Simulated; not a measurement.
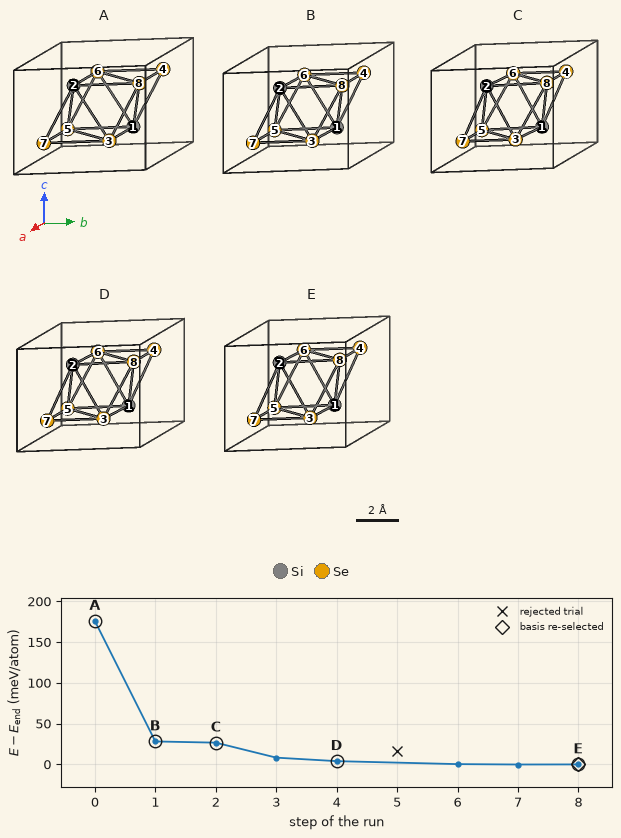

Frames of a relaxation of solid SiSe3 (built on the Ni3Sn (D0_19)_194 type) (coarse preliminary run), marked on the history of the run. Style: ball-and-stick. Shown: the cell of the calculation, slightly off an axis.

Case: Ni3Sn (D0_19) type (P6_3/mmc, No. 194).

All numbers below come from DFT r2SCAN, scalar-relativistic, plane waves, PAW. (plane-wave cutoff 500 eV; k-point mesh 3 × 3 × 4; occupations gaussian; smearing width 0.1 eV; no spin polarisation; cell and atoms relaxed; force threshold 0.04 eV/Å; at most 70 steps)

**Describe the path.**

The energy falls by 176 meV per atom in 6 accepted moves (8 points after the start). The largest force component goes from 0.65 to 0.019 eV/Å. Pressure: −8.26 GPa at the start and −0.06 GPa at the end. The line search rejected the trial step at point 5 of the run, counted from 0. The SCF was repeated once at an unchanged geometry on a basis and grid sized afresh for the cell, which shifted the energy by 0.1 meV per atom at most. The largest moves relative to the cell, 0.12 Å, are those of Se3, Se4, Se5, Se6, Se7 and Se8. Se4 goes along [1 −1 0]. Si stays in place. The drawn cell changes as follows: a = b 6.481 → 5.960 Å (−8.0 %), c 5.202 → 5.240 Å (+0.7 %); the volume changes by −14.8 %. Among the contacts that change: Se3–Se5 3.234 → 2.773 Å, Si1–Se3 3.240 → 2.982 Å, Si1–Se4 3.202 → 3.070 Å, Se3–Se5 (another image) 3.247 → 3.187 Å. The space group stays P6_3/mmc (No. 194). The run took 70 s on 1 thread of Intel(R) Xeon(R) 6975P-C (Granite Rapids), on a shared host, peak memory 0.92 GiB. Energy changes below include the shifts from bases selected anew. From step 0 to 1: Se atoms move most (0.09 Å), volume −13.4 %, energy −148 meV per atom. From step 1 to 2: Se atoms move most (0.14 Å), volume −3.1 %, energy −1.5 meV per atom. From step 2 to 4: Se atoms move most (0.08 Å), volume +2.2 %, energy −22.7 meV per atom. From step 4 to 8: Se atoms move most (0.03 Å), volume −0.6 %, energy −4.0 meV per atom.
